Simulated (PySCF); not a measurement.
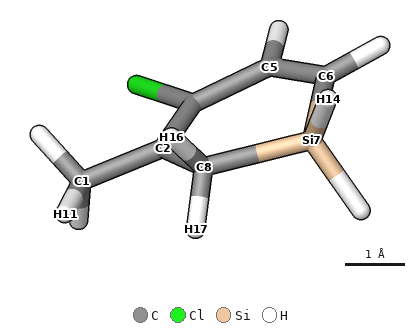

*The input geometry (stick view, seen at a tilt; atoms are numbered from 1 in the order of the input).*

Run report: C6H9ClSi, NMR shielding calculation

- system: C6H9ClSi, SMILES CC1=C(Cl)C=C[SiH2]C1
- method: GIAO PBE0/ANO-RCC-VDZP NMR shielding, non-relativistic, gas phase (PySCF 2.14.0)

The geometry comes from this level: GFN2-xTB. Figures and captions count atoms from 1; the log counts them from 0 in places.

**Log**
```
coarse grid: 15344 points
cycle   1  E = -982.6963562602  dE =  1.065e+00  |g| = 4.239e-01  |ddm| = 5.695e+00
cycle   2  E = -982.6834159890  dE =  1.294e-02  |g| = 4.833e-01  |ddm| = 8.917e-01
cycle   3  E = -982.7423402955  dE = -5.892e-02  |g| = 9.797e-02  |ddm| = 5.544e-01
cycle   4  E = -982.7445730620  dE = -2.233e-03  |g| = 3.821e-02  |ddm| = 1.417e-01
cycle   5  E = -982.7449409642  dE = -3.679e-04  |g| = 9.428e-03  |ddm| = 4.493e-02
cycle   6  E = -982.7449649125  dE = -2.395e-05  |g| = 2.484e-03  |ddm| = 1.297e-02
cycle   7  E = -982.7449664306  dE = -1.518e-06  |g| = 8.896e-04  |ddm| = 3.437e-03
final grid: 139272 points
cycle   8  E = -982.7442142351  dE = -3.685e-05  |g| = 7.286e-03  |ddm| = 4.370e-02
cycle   9  E = -982.7442052859  dE =  8.949e-06  |g| = 9.194e-03  |ddm| = 1.765e-02
cycle  10  E = -982.7442283660  dE = -2.308e-05  |g| = 1.706e-03  |ddm| = 1.160e-02
cycle  11  E = -982.7442291624  dE = -7.964e-07  |g| = 2.988e-04  |ddm| = 2.283e-03
cycle  12  E = -982.7442291846  dE = -2.224e-08  |g| = 1.036e-04  |ddm| = 4.502e-04
cycle  13  E = -982.7442291874  dE = -2.801e-09  |g| = 3.114e-05  |ddm| = 1.432e-04
cycle  14  E = -982.7442291877  dE = -2.326e-10  |g| = 9.889e-06  |ddm| = 3.789e-05
```

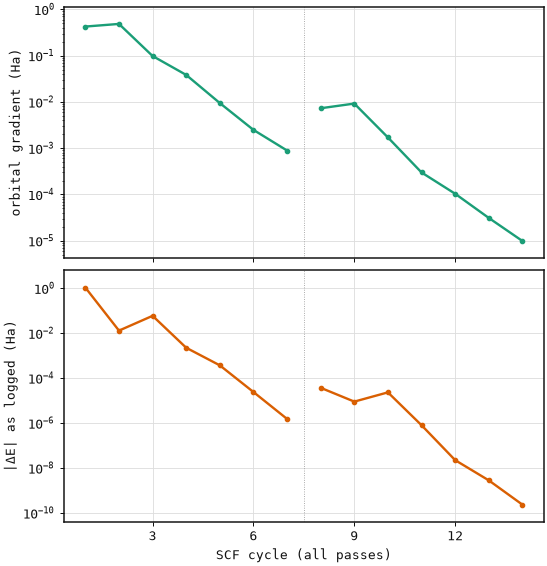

*Convergence of the self-consistent field: orbital gradient and size of the energy change against the SCF cycle. The dotted line marks the change from a coarse to the final integration grid.*

The first 7 cycles use a coarse grid, the final grid takes over at cycle 8, and the field converges after 14 cycles in all.

```
converged SCF energy = -982.7442291877

GIAO shielding tensors (ppm)
atom      isotropic    diamagn.    paramagn.     s11        s22        s33       span
  0 C      162.653     241.236     -78.583    141.884    162.391    183.684     41.799
  1 C       51.450     249.286    -197.836    -47.318     40.144    161.524    208.842
  2 C       55.243     251.671    -196.428    -35.200     96.305    104.623    139.823
  3 Cl     759.130    1158.922    -399.791    620.010    649.907   1007.474    387.465
  4 C       38.706     245.387    -206.681    -74.703     51.272    139.549    214.252
  5 C       72.081     248.319    -176.238    -34.074     67.816    182.502    216.576
  6 Si     467.029     892.198    -425.169    443.897    458.504    498.685     54.788
  7 C      174.133     242.387     -68.254    161.650    167.197    193.552     31.902
  8 H       29.450      29.197       0.253     24.791     29.285     34.275      9.484
  9 H       29.447      29.265       0.182     25.108     28.723     34.510      9.403
 10 H       30.493      30.175       0.318     25.976     30.517     34.986      9.009
 11 H       24.554      30.169      -5.615     21.688     22.478     29.496      7.808
 12 H       25.826      29.619      -3.793     24.643     25.059     27.776      3.133
 13 H       27.143      30.232      -3.089     24.270     25.236     31.924      7.653
 14 H       27.067      30.568      -3.501     23.837     25.169     32.195      8.359
 15 H       29.713      31.471      -1.758     24.659     28.995     35.483     10.824
 16 H       29.934      31.679      -1.745     25.012     29.887     34.904      9.892
```

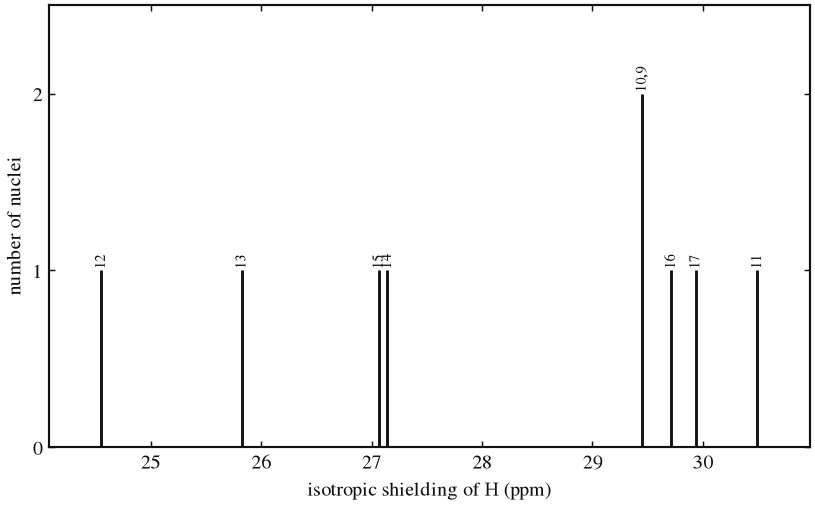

*Isotropic shieldings of the hydrogen nuclei in this fixed geometry, labelled by atom number; shielding grows to the right, so chemical shift grows to the left.*

The least shielded is H12 (24.6 ppm), the most shielded H11 (30.5 ppm).

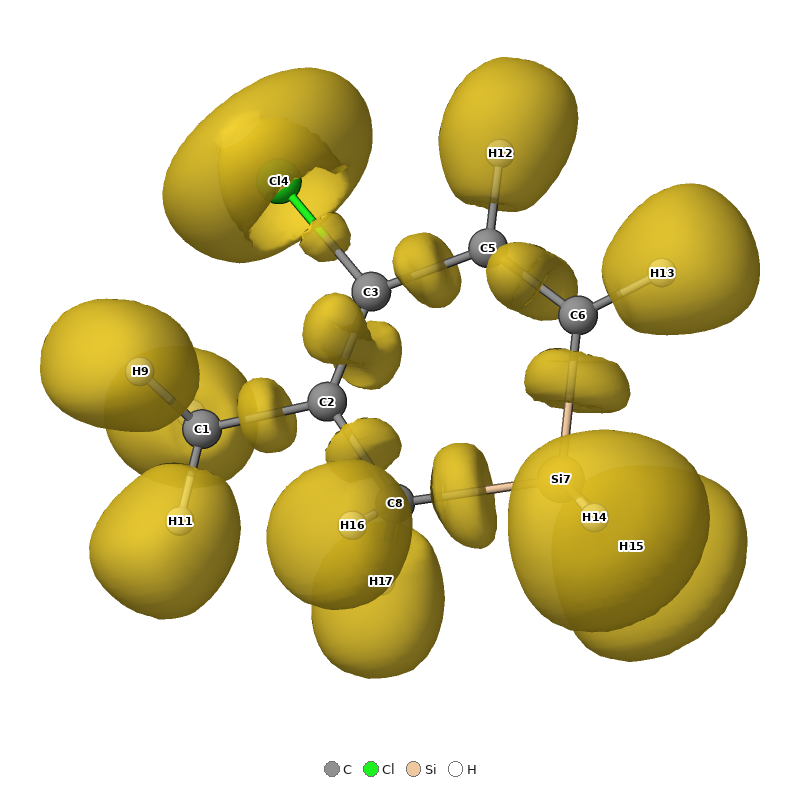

*Isosurface of the ELF at 0.8 (yellow), seen at a tilt. Only the valence region is drawn (cores and ρ < 0.01 e/Å³ removed).*

Profiles from the grid: C–C (1.34 Å): the ELF peaks at about 0.95 between the atoms; a multiple bond by its length, whose ELF region spreads away from the axis.

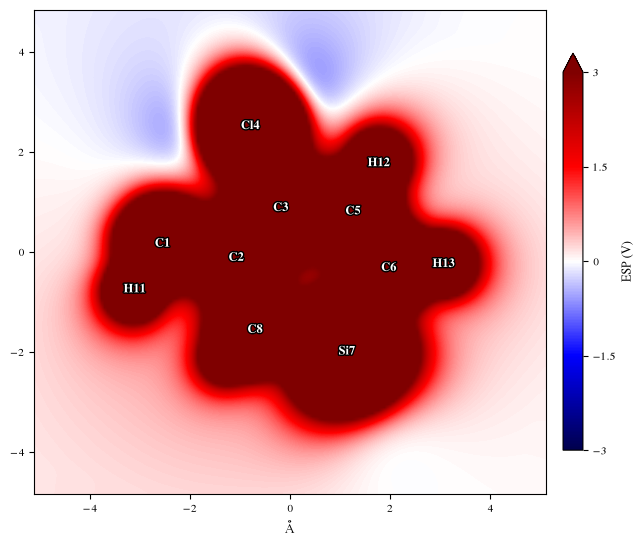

*Electrostatic potential on the plane of atoms Si7, C6 and H13.*

The plane passes through C, Cl, Si and H nuclei.

The run was set up as follows.

**Input file**
```
{"job": {"kind": "nmr", "xc": "PBE0", "basis": "ANO-RCC-VDZP", "pop": false}, "charge": 0, "multiplicity": 1}
C      2.238006     0.027343    -0.773785
C      0.820178     0.092831    -0.285870
C      0.340413     1.210456     0.278362
Cl     1.414880     2.586323     0.430453
C     -0.980653     1.465922     0.804664
C     -1.959836     0.560026     0.895570
Si    -1.704440    -1.201558     0.334413
C      0.001533    -1.141040    -0.512864
H      2.431933     0.822765    -1.493158
H      2.931388     0.165804     0.055922
H      2.443731    -0.929844    -1.245737
H     -1.138735     2.481428     1.148211
H     -2.904768     0.870830     1.317335
H     -2.732854    -1.623282    -0.626128
H     -1.693624    -2.134384     1.470586
H     -0.120300    -1.241989    -1.595667
H      0.606149    -1.999602    -0.212216
```

The first line tells a small driver script what to run in PySCF; the rest is the geometry in Å.

Run as:
```bash
OMP_NUM_THREADS=1 python <driver script> task.json out
```

**Summary**

```tsv
quantity	value
outcome	converged
total energy	−982.744229 hartree
HOMO	−6.32 eV
LUMO	−1.26 eV
dipole moment	1.61 D
isotropic shielding, C	38.7 to 174.1 ppm
isotropic shielding, Cl	759.1 ppm
isotropic shielding, Si	467.0 ppm
isotropic shielding, H	24.6 to 30.5 ppm
hardware	1 CPU thread, shared host
wall time	96 s
peak memory	0.83 GiB
```

**Remarks**

Settings noted for this run: PBE0/ANO-RCC-VDZP.

Hardware used: one thread of Arm Neoverse N1. The machine was shared with other jobs.
